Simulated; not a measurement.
# Electrostatic potential of 1T-TaSSe bilayer, like faces together

1T-TaSSe bilayer, like faces together between vacuum on both sides (PBE-D3(BJ), 18 × 18 k-points in the plane). The curve is the electrostatic potential energy of an electron, averaged over planes parallel to the surface; zero is the Fermi level.

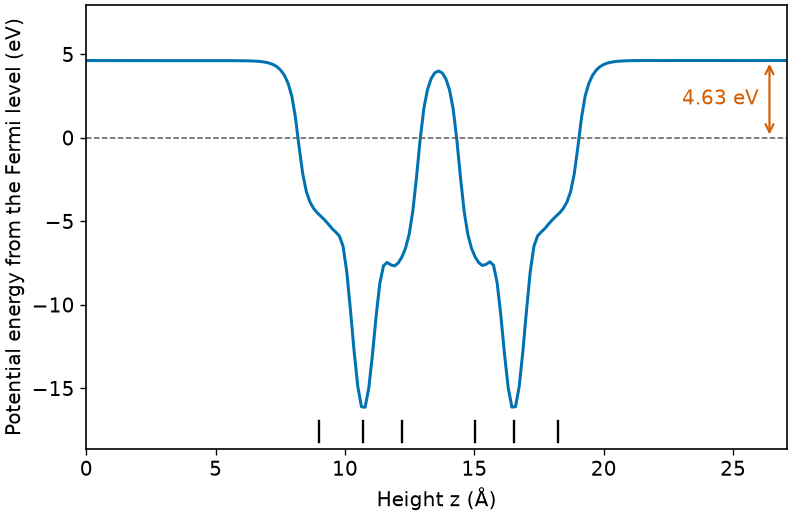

Away from the layers the potential is flat, and its height above the Fermi level is the work function: 4.63 eV on both faces. The ticks at the foot mark the six atomic layers, 9.2 Å from the first to the last. Near the atoms the curve depends on how their cores are smoothed; only its flat parts count here. Whether such a sheet can be made isn't tested here.

Unless a measurement is named, the values are calculated.

Measured cost: 25 s on 4 threads of Intel Xeon Platinum 8375C at 2.90GHz (Ice Lake), shared host (SCF, bands and DOS, PBE-D3(BJ), TaSeS, 6 atoms, k-mesh 18×18×1, cutoff 420 eV).
